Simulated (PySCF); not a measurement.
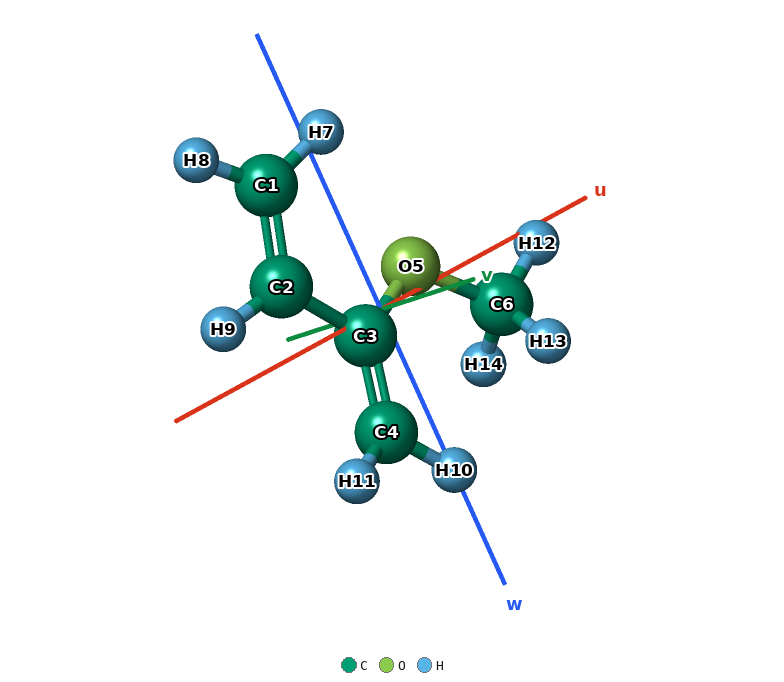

The lines u, v and w are the principal axes of the static dipole polarisability. Geometry: a distorted geometry made from a computed GFN2-xTB structure, not a minimum. Level of theory: CAM-B3LYP/def2-SVPD (PySCF 2.14.0).

Along which axis is the molecule most polarisable, and along which least?

Most along w, least along v.

Give the three principal values.

u 69.1, v 47.4, w 92.6 bohr³; mean 69.7, anisotropy 39.2 bohr³.

The TDDFT CAM-B3LYP/def2-SVPD run behind this (14 atoms in its input) needed 24 s of wall time on one thread (processor not recorded).
